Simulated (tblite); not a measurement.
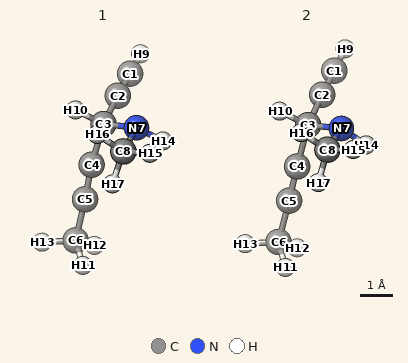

Two geometries of C7H9N, drawn at one scale. One is the start of a relaxation, the other its converged end. The picture is a ball-and-stick view, seen from a free direction.

Level of theory: tblite, GFN2-xTB geometry optimisation, gas phase. 

> Which one is relaxed?

Structure 1 is the relaxed one. H9 moves most after the best rigid fit: 0.18 Å. By element the largest moves are H 0.18 Å, C 0.11 Å, N 0.05 Å. Near-neighbour distances that change, for instance: C2–C3 1.477 → 1.458 Å, C1–H9 1.066 → 1.049 Å, C5–C6 1.461 → 1.447 Å, C8–H17 1.091 → 1.101 Å. Bond angles that change, for instance: C3–C4–C5 178.5° → 174.5°, C2–C3–C4 112.0° → 108.5°, C2–C3–H10 106.4° → 108.7°. Over 50 geometry steps the energy falls by 0.058 eV.

Time and hardware: the GFN2-xTB geometry optimisation behind this (17 atoms in its input) took 0.23 s of wall time on one thread of Arm Neoverse V2, with a peak memory of 0.18 GiB. The host was shared with other jobs.
